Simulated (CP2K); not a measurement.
**CH5Cl2FSi2 (SMILES F[SiH]([SiH3])C(Cl)Cl) at AM1**

Aim: the vertical ionisation energy of CH5Cl2FSi2 at AM1, from 2 runs. 

The calculation is run with CP2K 2026.2.

3 further runs of the same task are left out: 1 that didn't finish, 2 set aside as unsound or not needed.

### 1 Starting point

CH5Cl2FSi2: 11 atoms, total charge 0, spin state singlet. SMILES: `F[SiH]([SiH3])C(Cl)Cl`. Geometry: a rough force-field guess. This is one conformer, not always the lowest.

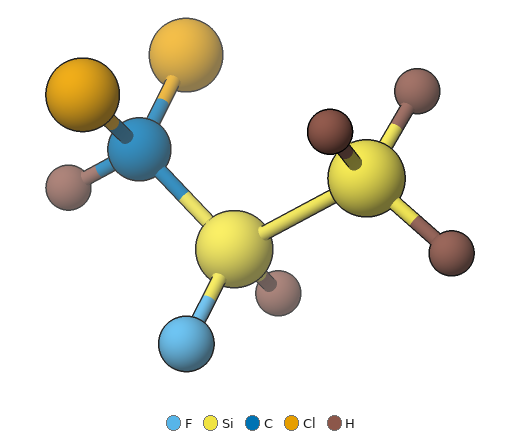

Viewed from a chosen angle; fluorine blue, silicon yellow, carbon blue, chlorine amber, hydrogen brown.

### 2 A single-point energy at AM1

Contents of molecule.xyz:

```xyz
11

F     -1.354200    -1.830000     0.165900
Si    -0.651300    -0.489000    -0.423200
Si     1.595500    -0.693900    -0.172400
C     -1.207800     1.023100     0.418100
Cl    -0.609700     2.478700    -0.336200
Cl    -0.917900     1.006400     2.159800
H     -0.935000    -0.431500    -1.877000
H      2.171600    -1.886100    -0.875200
H      2.012700    -0.800100     1.316800
H      2.340500     0.482600    -0.705500
H     -2.379000     1.082800     0.349500
```

Contents of job.inp:

```
&GLOBAL
 PROJECT_NAME job
 RUN_TYPE ENERGY
 PRINT_LEVEL MEDIUM
&END GLOBAL

&FORCE_EVAL
 METHOD Quickstep
 &DFT
  CHARGE 0
  MULTIPLICITY 1
  ! Quickstep
  &QS
   METHOD AM1
   EPS_DEFAULT 1.0E-10
   &SE
    &COULOMB
     CUTOFF [angstrom] 50
     RC_RANGE [angstrom] 0
    &END COULOMB
    &EXCHANGE
     CUTOFF [angstrom] 50
     RC_RANGE [angstrom] 0
    &END EXCHANGE
   &END SE
  &END QS
  &POISSON
   PERIODIC NONE
   POISSON_SOLVER ANALYTIC
  &END POISSON
  ! SCF settings
  &SCF
   SCF_GUESS ATOMIC
   EPS_SCF 1.0E-06
   MAX_SCF 150
   &DIAGONALIZATION
    ALGORITHM STANDARD
   &END DIAGONALIZATION
   &MIXING
    METHOD DIRECT_P_MIXING
    ALPHA 0.4
   &END MIXING
  &END SCF
  ! extra output
  &PRINT
   &MOMENTS
    PERIODIC F
    REFERENCE COM
    MAX_MOMENT 1
   &END MOMENTS
   &MO ON
    ENERGIES T
    OCCUPATION_NUMBERS T
    NDIGITS 6
    &EACH
     QS_SCF 0
    &END EACH
    ADD_LAST NUMERIC
   &END MO
   &HIRSHFELD OFF
   &END HIRSHFELD
  &END PRINT
 &END DFT
 &SUBSYS
  ! vacuum box
  &CELL
   ABC [angstrom] 20.7 20.4 20
   PERIODIC NONE
  &END CELL
  &TOPOLOGY
   COORD_FILE_NAME molecule.xyz
   COORD_FILE_FORMAT XYZ
   &CENTER_COORDINATES
   &END CENTER_COORDINATES
  &END TOPOLOGY
 &END SUBSYS
&END FORCE_EVAL
```

Run with:

```sh
$ OMP_NUM_THREADS=1 cp2k.psmp -i job.inp > job.out 2>&1
```

What it wrote:

```text
CP2K| version string:                                       CP2K version 2026.2
[...]
 GLOBAL| Method name                                                        CP2K
[...]
 GLOBAL| Run type                                                         ENERGY
[...]
                             - Atoms:                                         11
[...]
                             - Spherical basis functions:                     29
[...]
 Number of electrons:                                                         38
[...]
     1 P_Mix/Diag. 0.40E+00    0.0     0.84431197       -53.1608065163 -5.32E+01
[...]
    21 DIIS/Diag.  0.68E-07    0.0     0.00000018       -58.7357273818 -7.53E-13
  *** SCF run converged in    21 steps ***
  Core-core repulsion energy [eV]:                           2925.27953961306821
  Core Hamiltonian energy [eV]:                             -2596.19503546445276
  Two-electron integral energy [eV]:                        -3854.72985605973054
  Electronic energy [eV]:                                   -4523.55996349431825
  Total energy [eV]:                                        -1598.28042388124982
  Atomic reference energy [eV]:                              1593.92999928769700
  Heat of formation [kcal/mol]:                              -100.32318237728286
[...]
 SE_DIPOLE| Moment [Debye]          0.71065020      -0.16182886       1.14570090
 SE_DIPOLE| Derivative [a.u.]       0.00000000       0.00000000       0.00000000
 ENERGY| Total FORCE_EVAL ( QS ) energy [hartree]            -58.735727381838430
[...]
```

Wall time 0.44 s (1 thread of Arm Neoverse N1, shared host); peak memory 0.14 GiB.

### 3 The doublet cation at the same level

molecule.xyz is that of step 2.

Contents of gas.inp:

```
&FORCE_EVAL
  METHOD Quickstep
  &DFT
    CHARGE 1
    MULTIPLICITY 2
    UNRESTRICTED_KOHN_SHAM T
    # Quickstep
    &QS
      METHOD AM1
      EPS_DEFAULT 1.0E-10
      &SE
        &COULOMB
          CUTOFF [angstrom] 50
          RC_RANGE [angstrom] 0
        &END COULOMB
        &EXCHANGE
          CUTOFF [angstrom] 50
          RC_RANGE [angstrom] 0
        &END EXCHANGE
      &END SE
    &END QS
    &POISSON
      PERIODIC NONE
      POISSON_SOLVER ANALYTIC
    &END POISSON
    # SCF settings
    &SCF
      SCF_GUESS ATOMIC
      EPS_SCF 1.0E-06
      MAX_SCF 40
      &OT ON
        MINIMIZER DIIS
        PRECONDITIONER FULL_SINGLE_INVERSE
      &END OT
      &OUTER_SCF
        EPS_SCF 1.0E-06
        MAX_SCF 5
      &END OUTER_SCF
    &END SCF
    &PRINT
      &MOMENTS
        PERIODIC F
        REFERENCE COM
        MAX_MOMENT 1
      &END MOMENTS
      &MO_CUBES
        NLUMO 1
        NHOMO -1
        WRITE_CUBE F
      &END MO_CUBES
      &HIRSHFELD OFF
      &END HIRSHFELD
    &END PRINT
  &END DFT
  # structure
  &SUBSYS
    &CELL
      ABC [angstrom] 20.7 20.4 20
      PERIODIC NONE
    &END CELL
    &TOPOLOGY
      COORD_FILE_NAME molecule.xyz
      COORD_FILE_FORMAT XYZ
      &CENTER_COORDINATES
      &END CENTER_COORDINATES
    &END TOPOLOGY
  &END SUBSYS
&END FORCE_EVAL
&GLOBAL
  PROJECT_NAME gas
  RUN_TYPE ENERGY
  PRINT_LEVEL MEDIUM
&END GLOBAL
```

Run with:

```sh
$ OMP_NUM_THREADS=1 cp2k.psmp -i gas.inp > gas.out 2>&1
```

What it wrote:

```text
CP2K| version string:                                       CP2K version 2026.2
[...]
 GLOBAL| Method name                                                        CP2K
[...]
 GLOBAL| Run type                                                         ENERGY
[...]
                             - Atoms:                                         11
[...]
                             - Spherical basis functions:                     29
[...]
 Number of electrons:                                                         19
[...]
     1 OT DIIS     0.80E-01    0.0     0.15477182       -52.7744801646 -5.28E+01
[...]
     8 OT DIIS     0.80E-01    0.0     0.00000079       -58.3525306850 -1.16E-09
  *** SCF run converged in     8 steps ***
  Core-core repulsion energy [eV]:                           2925.27953961306821
  Core Hamiltonian energy [eV]:                             -2558.57542664516632
  Two-electron integral energy [eV]:                        -3909.11444887806829
  Electronic energy [eV]:                                   -4513.13265108420001
  Total energy [eV]:                                        -1587.85311147113225
  Atomic reference energy [eV]:                              1593.92999928769700
  Heat of formation [kcal/mol]:                               140.13637326595497
[...]
 SE_DIPOLE| Moment [Debye]         -1.99534964       3.77218406       3.52209254
 SE_DIPOLE| Derivative [a.u.]       0.00000000       0.00000000       0.00000000
 *** WARNING in qs_scf_post_se.F:140 :: Printing of MO cube files not ***
 *** implemented for Semi-Empirical method.                           ***
 ENERGY| Total FORCE_EVAL ( QS ) energy [hartree]            -58.352530685004311
[...]
```

It took 2.6 s on 1 thread of Arm Neoverse N1, shared host; peak memory 0.14 GiB.

### 4 Outcome

Level: AM1.

| quantity | value |
| --- | --- |
| singlet CH5Cl2FSi2: total energy | -58.73573 Eh |
| singlet CH5Cl2FSi2: dipole moment | 1.36 D |
| singlet CH5Cl2FSi2: HOMO energy | -10.72 eV |
| singlet CH5Cl2FSi2: heat of formation | -100.3 kcal/mol |
| doublet cation: total energy | -58.35253 Eh |
| doublet cation: heat of formation | 140.1 kcal/mol |
| vertical ionisation energy (to the doublet cation) | 10.427 eV |

What this shows: Removing an electron at fixed nuclei costs 10.43 eV (1006 kJ/mol).
